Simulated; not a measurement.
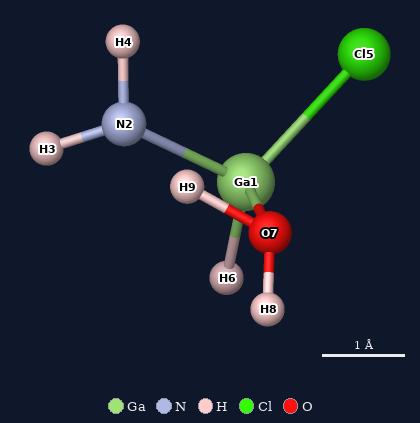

Figure 1. The input geometry (ball-and-stick view, seen at a tilt; atoms are numbered from 1 in the order of the input). Sticks mark near contacts. Bond lengths as drawn: Cl–Ga 2.17 Å, Ga–H 1.56 Å, Ga–N 1.96 Å, Ga–O 2.00 Å, H–N 1.02 Å and H–O 0.96 to 1.16 Å.

## GaNH₅ClO: molecular dynamics (part 1 of 3)

- system: GaNH₅ClO
- method: RKS PBE0/def2-SVP

It belongs to a series of runs on one base structure; here: dynamics from the highest image of the converged band. Figures and captions count atoms from 1; the log counts them from 0 in places.

**Log**
```
Engine: dft, aarch64-unknown-linux-gnu
Functional definition: PBE0
  parameter a = 0.25
  parameter kappa = 0.804
  parameter beta = 0.06672455060314922
  exchange = (1 - a)*pbe_x(kappa = kappa, mu = beta*pi^2/3) + a*exact_x
  correlation = pbe_c(beta = beta)
1074 factors; integrals over basis functions are off by at most 4.7e-4 eV
mean field evaluation 1: about -68486.0538 eV, gradient 6.4e1 eV
mean field evaluation 2: about -68476.9358 eV, gradient 9.2e1 eV
mean field evaluation 4: about -68493.3224 eV, gradient 2.9e0 eV
mean field evaluation 8: about -68493.3518 eV, gradient 6.5e-2 eV
mean field -68493.35184373 eV, -2517.0842537958 hartree, gradient 3.5e-5 eV, S^2 0.000000; 0 other end points of the search recorded, 0 dependent functions left out
the calculation of the forces begins
reference -68493.35187252 eV, -2517.0842548538 hartree; 34, 34 occupied and 69, 69 virtual orbitals, 1074 factors
md step     0: t =     0.00 fs  T =   300.0 K  F+E_penalty+E_count = -68493.35184373 eV  E_kin = 0.271446 eV  conserved = -68493.08039773 eV  (26 SCF iters)
these checks for a lower state are left out or cut short: starts, cluster_reference, orbital_swaps, neighbouring_geometries, increment
1074 factors; integrals over basis functions are off by at most 4.7e-4 eV
mean field evaluation 16: about -68493.3229 eV, gradient 1.4e0 eV
mean field -68493.34051147 eV, -2517.0838373429 hartree, gradient 8.9e-5 eV, S^2 0.000000; 0 other end points of the search recorded, 0 dependent functions left out
the calculation of the forces begins
reference -68493.34054031 eV, -2517.0838384028 hartree; 34, 34 occupied and 69, 69 virtual orbitals, 1074 factors
md step     1: t =     0.50 fs  T =   287.9 K  F+E_penalty+E_count = -68493.34051147 eV  E_kin = 0.260543 eV  conserved = -68493.07996885 eV  (26 SCF iters)
[... from here on the SCF iterations and repeated set-up lines of each step are left out, up to the last step ...]
md step     2: t =     1.00 fs  T =   256.7 K  F+E_penalty+E_count = -68493.31157441 eV  E_kin = 0.232306 eV  conserved = -68493.07926792 eV  (27 SCF iters)
md step     3: t =     1.50 fs  T =   217.6 K  F+E_penalty+E_count = -68493.27551042 eV  E_kin = 0.196932 eV  conserved = -68493.07857799 eV  (27 SCF iters)
md step     4: t =     2.00 fs  T =   182.2 K  F+E_penalty+E_count = -68493.24296185 eV  E_kin = 0.164871 eV  conserved = -68493.07809083 eV  (27 SCF iters)
md step     5: t =     2.50 fs  T =   158.8 K  F+E_penalty+E_count = -68493.22158497 eV  E_kin = 0.143690 eV  conserved = -68493.07789546 eV  (27 SCF iters)
md step     6: t =     3.00 fs  T =   150.9 K  F+E_penalty+E_count = -68493.21450689 eV  E_kin = 0.136509 eV  conserved = -68493.07799827 eV  (27 SCF iters)
md step     7: t =     3.50 fs  T =   156.7 K  F+E_penalty+E_count = -68493.22016182 eV  E_kin = 0.141817 eV  conserved = -68493.07834448 eV  (27 SCF iters)
md step     8: t =     4.00 fs  T =   170.5 K  F+E_penalty+E_count = -68493.23312915 eV  E_kin = 0.154283 eV  conserved = -68493.07884589 eV  (27 SCF iters)
md step     9: t =     4.50 fs  T =   183.8 K  F+E_penalty+E_count = -68493.24567157 eV  E_kin = 0.166308 eV  conserved = -68493.07936391 eV  (27 SCF iters)
md step    10: t =     5.00 fs  T =   188.3 K  F+E_penalty+E_count = -68493.25008137 eV  E_kin = 0.170389 eV  conserved = -68493.07969285 eV  (27 SCF iters)
md step    11: t =     5.50 fs  T =   179.4 K  F+E_penalty+E_count = -68493.24196488 eV  E_kin = 0.162369 eV  conserved = -68493.07959601 eV  (30 SCF iters)
md step    12: t =     6.00 fs  T =   160.0 K  F+E_penalty+E_count = -68493.22372000 eV  E_kin = 0.144753 eV  conserved = -68493.07896697 eV  (30 SCF iters)
md step    13: t =     6.50 fs  T =   141.1 K  F+E_penalty+E_count = -68493.20571377 eV  E_kin = 0.127656 eV  conserved = -68493.07805797 eV  (30 SCF iters)
md step    14: t =     7.00 fs  T =   137.7 K  F+E_penalty+E_count = -68493.20209070 eV  E_kin = 0.124623 eV  conserved = -68493.07746797 eV  (30 SCF iters)
md step    15: t =     7.50 fs  T =   159.2 K  F+E_penalty+E_count = -68493.22178171 eV  E_kin = 0.144089 eV  conserved = -68493.07769316 eV  (30 SCF iters)
md step    16: t =     8.00 fs  T =   201.9 K  F+E_penalty+E_count = -68493.26134758 eV  E_kin = 0.182726 eV  conserved = -68493.07862130 eV  (28 SCF iters)
md step    17: t =     8.50 fs  T =   250.9 K  F+E_penalty+E_count = -68493.30665163 eV  E_kin = 0.227026 eV  conserved = -68493.07962513 eV  (30 SCF iters)
md step    18: t =     9.00 fs  T =   289.5 K  F+E_penalty+E_count = -68493.34204861 eV  E_kin = 0.261905 eV  conserved = -68493.08014317 eV  (27 SCF iters)
md step    19: t =     9.50 fs  T =   308.2 K  F+E_penalty+E_count = -68493.35895534 eV  E_kin = 0.278906 eV  conserved = -68493.08004935 eV  (29 SCF iters)
md step    20: t =    10.00 fs  T =   307.9 K  F+E_penalty+E_count = -68493.35820254 eV  E_kin = 0.278633 eV  conserved = -68493.07956998 eV  (29 SCF iters)
md step    21: t =    10.50 fs  T =   296.1 K  F+E_penalty+E_count = -68493.34696616 eV  E_kin = 0.267943 eV  conserved = -68493.07902298 eV  (29 SCF iters)
md step    22: t =    11.00 fs  T =   282.2 K  F+E_penalty+E_count = -68493.33400099 eV  E_kin = 0.255365 eV  conserved = -68493.07863590 eV  (29 SCF iters)
md step    23: t =    11.50 fs  T =   273.6 K  F+E_penalty+E_count = -68493.32601184 eV  E_kin = 0.247517 eV  conserved = -68493.07849513 eV  (29 SCF iters)
md step    24: t =    12.00 fs  T =   273.6 K  F+E_penalty+E_count = -68493.32611714 eV  E_kin = 0.247545 eV  conserved = -68493.07857230 eV  (29 SCF iters)
md step    25: t =    12.50 fs  T =   282.2 K  F+E_penalty+E_count = -68493.33409357 eV  E_kin = 0.255313 eV  conserved = -68493.07878048 eV  (30 SCF iters)
md step    26: t =    13.00 fs  T =   296.8 K  F+E_penalty+E_count = -68493.34756688 eV  E_kin = 0.268533 eV  conserved = -68493.07903388 eV  (30 SCF iters)
md step    27: t =    13.50 fs  T =   313.9 K  F+E_penalty+E_count = -68493.36326708 eV  E_kin = 0.283980 eV  conserved = -68493.07928726 eV  (30 SCF iters)
md step    28: t =    14.00 fs  T =   329.7 K  F+E_penalty+E_count = -68493.37779739 eV  E_kin = 0.298277 eV  conserved = -68493.07952003 eV  (29 SCF iters)
md step    29: t =    14.50 fs  T =   341.0 K  F+E_penalty+E_count = -68493.38817005 eV  E_kin = 0.308513 eV  conserved = -68493.07965680 eV  (29 SCF iters)
md step    30: t =    15.00 fs  T =   346.6 K  F+E_penalty+E_count = -68493.39314714 eV  E_kin = 0.313614 eV  conserved = -68493.07953269 eV  (28 SCF iters)
md step    31: t =    15.50 fs  T =   349.8 K  F+E_penalty+E_count = -68493.39555513 eV  E_kin = 0.316475 eV  conserved = -68493.07907979 eV  (30 SCF iters)
md step    32: t =    16.00 fs  T =   358.3 K  F+E_penalty+E_count = -68493.40276738 eV  E_kin = 0.324161 eV  conserved = -68493.07860628 eV  (30 SCF iters)
md step    33: t =    16.50 fs  T =   379.3 K  F+E_penalty+E_count = -68493.42183441 eV  E_kin = 0.343182 eV  conserved = -68493.07865210 eV  (28 SCF iters)
md step    34: t =    17.00 fs  T =   411.6 K  F+E_penalty+E_count = -68493.45177625 eV  E_kin = 0.372411 eV  conserved = -68493.07936506 eV  (28 SCF iters)
md step    35: t =    17.50 fs  T =   443.6 K  F+E_penalty+E_count = -68493.48165389 eV  E_kin = 0.401420 eV  conserved = -68493.08023370 eV  (29 SCF iters)
md step    36: t =    18.00 fs  T =   461.2 K  F+E_penalty+E_count = -68493.49795591 eV  E_kin = 0.417345 eV  conserved = -68493.08061045 eV  (29 SCF iters)
md step    37: t =    18.50 fs  T =   457.4 K  F+E_penalty+E_count = -68493.49415888 eV  E_kin = 0.413867 eV  conserved = -68493.08029174 eV  (28 SCF iters)
md step    38: t =    19.00 fs  T =   436.2 K  F+E_penalty+E_count = -68493.47416912 eV  E_kin = 0.394637 eV  conserved = -68493.07953176 eV  (29 SCF iters)
md step    39: t =    19.50 fs  T =   409.2 K  F+E_penalty+E_count = -68493.44895938 eV  E_kin = 0.370247 eV  conserved = -68493.07871196 eV  (29 SCF iters)
md step    40: t =    20.00 fs  T =   389.9 K  F+E_penalty+E_count = -68493.43087058 eV  E_kin = 0.352763 eV  conserved = -68493.07810773 eV  (29 SCF iters)
md step    41: t =    20.50 fs  T =   388.4 K  F+E_penalty+E_count = -68493.42924266 eV  E_kin = 0.351404 eV  conserved = -68493.07783905 eV  (30 SCF iters)
md step    42: t =    21.00 fs  T =   409.3 K  F+E_penalty+E_count = -68493.44831564 eV  E_kin = 0.370384 eV  conserved = -68493.07793121 eV  (29 SCF iters)
md step    43: t =    21.50 fs  T =   451.3 K  F+E_penalty+E_count = -68493.48668582 eV  E_kin = 0.408318 eV  conserved = -68493.07836823 eV  (29 SCF iters)
md step    44: t =    22.00 fs  T =   506.7 K  F+E_penalty+E_count = -68493.53756251 eV  E_kin = 0.458466 eV  conserved = -68493.07909653 eV  (29 SCF iters)
md step    45: t =    22.50 fs  T =   563.4 K  F+E_penalty+E_count = -68493.58977694 eV  E_kin = 0.509798 eV  conserved = -68493.07997851 eV  (29 SCF iters)
md step    46: t =    23.00 fs  T =   607.2 K  F+E_penalty+E_count = -68493.63015773 eV  E_kin = 0.549411 eV  conserved = -68493.08074666 eV  (30 SCF iters)
md step    47: t =    23.50 fs  T =   626.4 K  F+E_penalty+E_count = -68493.64782387 eV  E_kin = 0.566793 eV  conserved = -68493.08103096 eV  (30 SCF iters)
md step    48: t =    24.00 fs  T =   618.0 K  F+E_penalty+E_count = -68493.63976280 eV  E_kin = 0.559222 eV  conserved = -68493.08054084 eV  (30 SCF iters)
md step    49: t =    24.50 fs  T =   591.9 K  F+E_penalty+E_count = -68493.61488436 eV  E_kin = 0.535539 eV  conserved = -68493.07934583 eV  (30 SCF iters)
md step    50: t =    25.00 fs  T =   568.5 K  F+E_penalty+E_count = -68493.59239515 eV  E_kin = 0.514354 eV  conserved = -68493.07804089 eV  (30 SCF iters)
md step    51: t =    25.50 fs  T =   569.2 K  F+E_penalty+E_count = -68493.59249724 eV  E_kin = 0.515026 eV  conserved = -68493.07747075 eV  (31 SCF iters)
md step    52: t =    26.00 fs  T =   603.2 K  F+E_penalty+E_count = -68493.62381919 eV  E_kin = 0.545751 eV  conserved = -68493.07806820 eV  (29 SCF iters)
md step    53: t =    26.50 fs  T =   660.6 K  F+E_penalty+E_count = -68493.67716682 eV  E_kin = 0.597740 eV  conserved = -68493.07942641 eV  (29 SCF iters)
md step    54: t =    27.00 fs  T =   719.3 K  F+E_penalty+E_count = -68493.73151382 eV  E_kin = 0.650863 eV  conserved = -68493.08065054 eV  (30 SCF iters)
md step    55: t =    27.50 fs  T =   758.3 K  F+E_penalty+E_count = -68493.76722183 eV  E_kin = 0.686107 eV  conserved = -68493.08111490 eV  (30 SCF iters)
md step    56: t =    28.00 fs  T =   768.1 K  F+E_penalty+E_count = -68493.77575532 eV  E_kin = 0.694960 eV  conserved = -68493.08079576 eV  (27 SCF iters)
md step    57: t =    28.50 fs  T =   752.3 K  F+E_penalty+E_count = -68493.76070649 eV  E_kin = 0.680672 eV  conserved = -68493.08003433 eV  (29 SCF iters)
md step    58: t =    29.00 fs  T =   722.6 K  F+E_penalty+E_count = -68493.73305653 eV  E_kin = 0.653868 eV  conserved = -68493.07918854 eV  (29 SCF iters)
md step    59: t =    29.50 fs  T =   693.2 K  F+E_penalty+E_count = -68493.70572205 eV  E_kin = 0.627243 eV  conserved = -68493.07847913 eV  (29 SCF iters)
md step    60: t =    30.00 fs  T =   676.2 K  F+E_penalty+E_count = -68493.68987853 eV  E_kin = 0.611862 eV  conserved = -68493.07801667 eV  (28 SCF iters)
md step    61: t =    30.50 fs  T =   679.8 K  F+E_penalty+E_count = -68493.69294326 eV  E_kin = 0.615077 eV  conserved = -68493.07786600 eV  (29 SCF iters)
md step    62: t =    31.00 fs  T =   706.5 K  F+E_penalty+E_count = -68493.71736565 eV  E_kin = 0.639288 eV  conserved = -68493.07807798 eV  (29 SCF iters)
md step    63: t =    31.50 fs  T =   752.8 K  F+E_penalty+E_count = -68493.75979132 eV  E_kin = 0.681117 eV  conserved = -68493.07867444 eV  (29 SCF iters)
md step    64: t =    32.00 fs  T =   808.1 K  F+E_penalty+E_count = -68493.81082853 eV  E_kin = 0.731227 eV  conserved = -68493.07960146 eV  (29 SCF iters)
md step    65: t =    32.50 fs  T =   857.0 K  F+E_penalty+E_count = -68493.85612820 eV  E_kin = 0.775464 eV  conserved = -68493.08066448 eV  (29 SCF iters)
md step    66: t =    33.00 fs  T =   882.1 K  F+E_penalty+E_count = -68493.87967819 eV  E_kin = 0.798187 eV  conserved = -68493.08149163 eV  (29 SCF iters)
md step    67: t =    33.50 fs  T =   871.0 K  F+E_penalty+E_count = -68493.86970502 eV  E_kin = 0.788100 eV  conserved = -68493.08160491 eV  (29 SCF iters)
md step    68: t =    34.00 fs  T =   823.5 K  F+E_penalty+E_count = -68493.82581297 eV  E_kin = 0.745118 eV  conserved = -68493.08069493 eV  (30 SCF iters)
md step    69: t =    34.50 fs  T =   756.0 K  F+E_penalty+E_count = -68493.76307399 eV  E_kin = 0.684049 eV  conserved = -68493.07902544 eV  (29 SCF iters)
md step    70: t =    35.00 fs  T =   696.1 K  F+E_penalty+E_count = -68493.70738412 eV  E_kin = 0.629841 eV  conserved = -68493.07754294 eV  (30 SCF iters)
md step    71: t =    35.50 fs  T =   667.4 K  F+E_penalty+E_count = -68493.68117017 eV  E_kin = 0.603916 eV  conserved = -68493.07725449 eV  (28 SCF iters)
md step    72: t =    36.00 fs  T =   674.7 K  F+E_penalty+E_count = -68493.68875841 eV  E_kin = 0.610462 eV  conserved = -68493.07829602 eV  (28 SCF iters)
md step    73: t =    36.50 fs  T =   701.4 K  F+E_penalty+E_count = -68493.71441772 eV  E_kin = 0.634607 eV  conserved = -68493.07981092 eV  (29 SCF iters)
md step    74: t =    37.00 fs  T =   722.6 K  F+E_penalty+E_count = -68493.73468149 eV  E_kin = 0.653864 eV  conserved = -68493.08081783 eV  (29 SCF iters)
md step    75: t =    37.50 fs  T =   720.7 K  F+E_penalty+E_count = -68493.73305129 eV  E_kin = 0.652116 eV  conserved = -68493.08093540 eV  (27 SCF iters)
md step    76: t =    38.00 fs  T =   691.9 K  F+E_penalty+E_count = -68493.70641623 eV  E_kin = 0.626062 eV  conserved = -68493.08035429 eV  (29 SCF iters)
md step    77: t =    38.50 fs  T =   644.8 K  F+E_penalty+E_count = -68493.66283953 eV  E_kin = 0.583385 eV  conserved = -68493.07945412 eV  (29 SCF iters)
md step    78: t =    39.00 fs  T =   593.9 K  F+E_penalty+E_count = -68493.61594219 eV  E_kin = 0.537387 eV  conserved = -68493.07855569 eV  (29 SCF iters)
md step    79: t =    39.50 fs  T =   554.7 K  F+E_penalty+E_count = -68493.57975405 eV  E_kin = 0.501878 eV  conserved = -68493.07787590 eV  (29 SCF iters)
md step    80: t =    40.00 fs  T =   538.8 K  F+E_penalty+E_count = -68493.56503721 eV  E_kin = 0.487480 eV  conserved = -68493.07755674 eV  (28 SCF iters)
md step    81: t =    40.50 fs  T =   551.6 K  F+E_penalty+E_count = -68493.57682487 eV  E_kin = 0.499135 eV  conserved = -68493.07768993 eV  (29 SCF iters)
md step    82: t =    41.00 fs  T =   590.9 K  F+E_penalty+E_count = -68493.61295075 eV  E_kin = 0.534657 eV  conserved = -68493.07829368 eV  (28 SCF iters)
md step    83: t =    41.50 fs  T =   646.1 K  F+E_penalty+E_count = -68493.66384894 eV  E_kin = 0.584573 eV  conserved = -68493.07927572 eV  (29 SCF iters)
md step    84: t =    42.00 fs  T =   700.5 K  F+E_penalty+E_count = -68493.71423243 eV  E_kin = 0.633852 eV  conserved = -68493.08038019 eV  (29 SCF iters)
md step    85: t =    42.50 fs  T =   736.2 K  F+E_penalty+E_count = -68493.74734045 eV  E_kin = 0.666163 eV  conserved = -68493.08117714 eV  (29 SCF iters)
md step    86: t =    43.00 fs  T =   741.0 K  F+E_penalty+E_count = -68493.75168668 eV  E_kin = 0.670499 eV  conserved = -68493.08118728 eV  (30 SCF iters)
md step    87: t =    43.50 fs  T =   716.1 K  F+E_penalty+E_count = -68493.72814028 eV  E_kin = 0.647933 eV  conserved = -68493.08020741 eV  (29 SCF iters)
md step    88: t =    44.00 fs  T =   678.3 K  F+E_penalty+E_count = -68493.69240870 eV  E_kin = 0.613739 eV  conserved = -68493.07866971 eV  (29 SCF iters)
md step    89: t =    44.50 fs  T =   652.6 K  F+E_penalty+E_count = -68493.66807537 eV  E_kin = 0.590525 eV  conserved = -68493.07755075 eV  (30 SCF iters)
md step    90: t =    45.00 fs  T =   657.0 K  F+E_penalty+E_count = -68493.67212289 eV  E_kin = 0.594512 eV  conserved = -68493.07761130 eV  (28 SCF iters)
md step    91: t =    45.50 fs  T =   691.0 K  F+E_penalty+E_count = -68493.70391723 eV  E_kin = 0.625223 eV  conserved = -68493.07869376 eV  (28 SCF iters)
md step    92: t =    46.00 fs  T =   737.6 K  F+E_penalty+E_count = -68493.74734466 eV  E_kin = 0.667381 eV  conserved = -68493.07996410 eV  (28 SCF iters)
md step    93: t =    46.50 fs  T =   776.0 K  F+E_penalty+E_count = -68493.78284637 eV  E_kin = 0.702120 eV  conserved = -68493.08072681 eV  (28 SCF iters)
md step    94: t =    47.00 fs  T =   792.6 K  F+E_penalty+E_count = -68493.79801766 eV  E_kin = 0.717203 eV  conserved = -68493.08081477 eV  (27 SCF iters)
md step    95: t =    47.50 fs  T =   785.1 K  F+E_penalty+E_count = -68493.79074218 eV  E_kin = 0.710341 eV  conserved = -68493.08040158 eV  (29 SCF iters)
md step    96: t =    48.00 fs  T =   759.5 K  F+E_penalty+E_count = -68493.76696064 eV  E_kin = 0.687231 eV  conserved = -68493.07972915 eV  (29 SCF iters)
md step    97: t =    48.50 fs  T =   727.2 K  F+E_penalty+E_count = -68493.73696699 eV  E_kin = 0.657958 eV  conserved = -68493.07900891 eV  (29 SCF iters)
md step    98: t =    49.00 fs  T =   700.2 K  F+E_penalty+E_count = -68493.71195459 eV  E_kin = 0.633533 eV  conserved = -68493.07842172 eV  (29 SCF iters)
md step    99: t =    49.50 fs  T =   688.4 K  F+E_penalty+E_count = -68493.70103374 eV  E_kin = 0.622920 eV  conserved = -68493.07811337 eV  (29 SCF iters)
md step   100: t =    50.00 fs  T =   697.0 K  F+E_penalty+E_count = -68493.70884814 eV  E_kin = 0.630672 eV  conserved = -68493.07817618 eV  (29 SCF iters)
md step   101: t =    50.50 fs  T =   724.4 K  F+E_penalty+E_count = -68493.73411142 eV  E_kin = 0.655485 eV  conserved = -68493.07862676 eV  (29 SCF iters)
md step   102: t =    51.00 fs  T =   762.6 K  F+E_penalty+E_count = -68493.76942284 eV  E_kin = 0.690037 eV  conserved = -68493.07938594 eV  (29 SCF iters)
md step   103: t =    51.50 fs  T =   798.4 K  F+E_penalty+E_count = -68493.80269049 eV  E_kin = 0.722435 eV  conserved = -68493.08025590 eV  (29 SCF iters)
md step   104: t =    52.00 fs  T =   817.3 K  F+E_penalty+E_count = -68493.82044985 eV  E_kin = 0.739533 eV  conserved = -68493.08091650 eV  (29 SCF iters)
md step   105: t =    52.50 fs  T =   809.0 K  F+E_penalty+E_count = -68493.81297379 eV  E_kin = 0.731973 eV  conserved = -68493.08100067 eV  (31 SCF iters)
md step   106: t =    53.00 fs  T =   773.1 K  F+E_penalty+E_count = -68493.77981882 eV  E_kin = 0.699518 eV  conserved = -68493.08030077 eV  (31 SCF iters)
md step   107: t =    53.50 fs  T =   722.2 K  F+E_penalty+E_count = -68493.73254825 eV  E_kin = 0.653499 eV  conserved = -68493.07904887 eV  (31 SCF iters)
md step   108: t =    54.00 fs  T =   677.3 K  F+E_penalty+E_count = -68493.69080429 eV  E_kin = 0.612869 eV  conserved = -68493.07793529 eV  (31 SCF iters)
md step   109: t =    54.50 fs  T =   656.7 K  F+E_penalty+E_count = -68493.67185707 eV  E_kin = 0.594214 eV  conserved = -68493.07764314 eV  (30 SCF iters)
md step   110: t =    55.00 fs  T =   665.6 K  F+E_penalty+E_count = -68493.68050587 eV  E_kin = 0.602236 eV  conserved = -68493.07826951 eV  (31 SCF iters)
md step   111: t =    55.50 fs  T =   694.2 K  F+E_penalty+E_count = -68493.70747608 eV  E_kin = 0.628165 eV  conserved = -68493.07931124 eV  (31 SCF iters)
md step   112: t =    56.00 fs  T =   725.5 K  F+E_penalty+E_count = -68493.73663365 eV  E_kin = 0.656459 eV  conserved = -68493.08017449 eV  (31 SCF iters)
md step   113: t =    56.50 fs  T =   744.3 K  F+E_penalty+E_count = -68493.75398579 eV  E_kin = 0.673432 eV  conserved = -68493.08055360 eV  (28 SCF iters)
```

Run time: the PBE0/def2-SVP dynamics run behind this (9 atoms in its input) took 11 min of wall time on 2 threads of Arm Neoverse V1, with a peak memory of 0.23 GiB. Launch command: `dft run input.yaml --threads 2 --pin off --max-ram 3072MiB --backend cpu --events-out ev --progress --plain --runs-dir out`. The host was shared, and the program was a development build.
